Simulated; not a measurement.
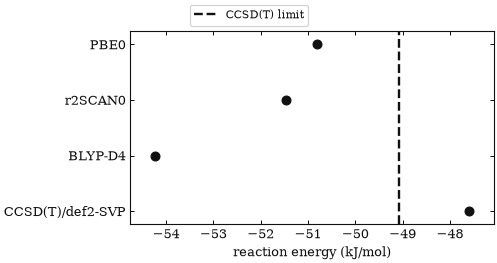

Electronic reaction energy of CH₅ClOSSi (CO[SiH](S)Cl) + CH₄SSi (C[Si]S) [singlet] → C₂H₇ClOSi (CO[SiH](C)Cl) + SiH₂S₂ (S[Si]S) [singlet] (SMILES in brackets) at several levels (functionals in def2-TZVPP unless a basis is named), isolated molecules at PBE0-D4 triple-zeta geometries, minima by their frequencies, no zero-point or thermal terms. The line is frozen-core CCSD(T) at the basis limit (MP2 extrapolated from triple and quadruple zeta, plus CCSD(T) less MP2 in a smaller set). No dispersion term is added to PBE0 and r2SCAN0. The distance of CCSD(T)/def2-SVP to the limit includes basis error.

What do zero-point energy and temperature add?

Zero-point change 2.5 kJ/mol; at 298.15 K and 1 bar the CCSD(T) limit plus thermal terms gives an enthalpy of reaction of −47.6 and a free energy of −44.4 kJ/mol (harmonic PBE0-D4 modes, ideal gas).

Which level comes closest to the line (CCSD(T) limit), and which misses most?

Closest CCSD(T)/def2-SVP (−47.6 kJ/mol), against −49.1 kJ/mol; farthest BLYP-D4 (−54.2 kJ/mol).

Caveats: one conformer of each flexible molecule.
